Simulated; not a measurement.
# Layer-resolved density of states of 1T-SiS₂ under Hf₂C(OH)₂ MXene

The density of states of 1T-SiS₂ under Hf₂C(OH)₂ MXene, projected onto the atoms of each layer (PBE-D3(BJ), 18 × 18 k-points in the plane). Symbols along the top name the layers, the dashed line is the Fermi level. The brightest or darkest 1 % of values share one colour.

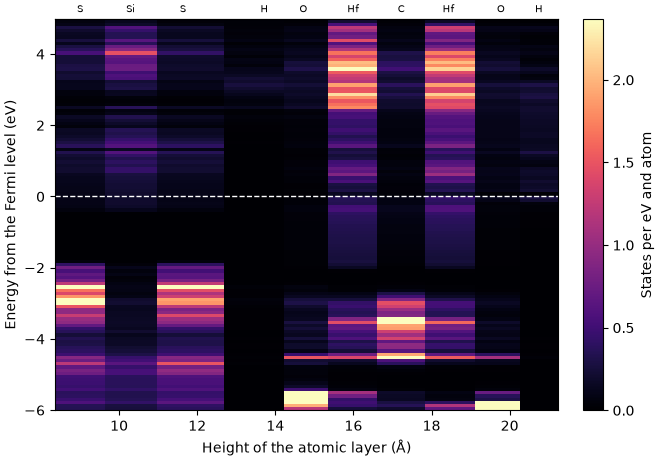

Within 1 eV of the Fermi level the Hf layer at 18.4 Å has the most states, 0.50 per eV and atom, and the H layer at 13.7 Å the fewest, 0.00. Spin–orbit coupling is left out. Both sheets share one cell in the plane, so at least one of them is strained.

Unless a measurement is named, the values are calculated.

Measured cost: 49 s on 4 threads of Arm Neoverse V2, shared host (SCF, bands and DOS, PBE-D3(BJ), Hf2SiH2CS2O2, 10 atoms, k-mesh 18×18×1, cutoff 420 eV).
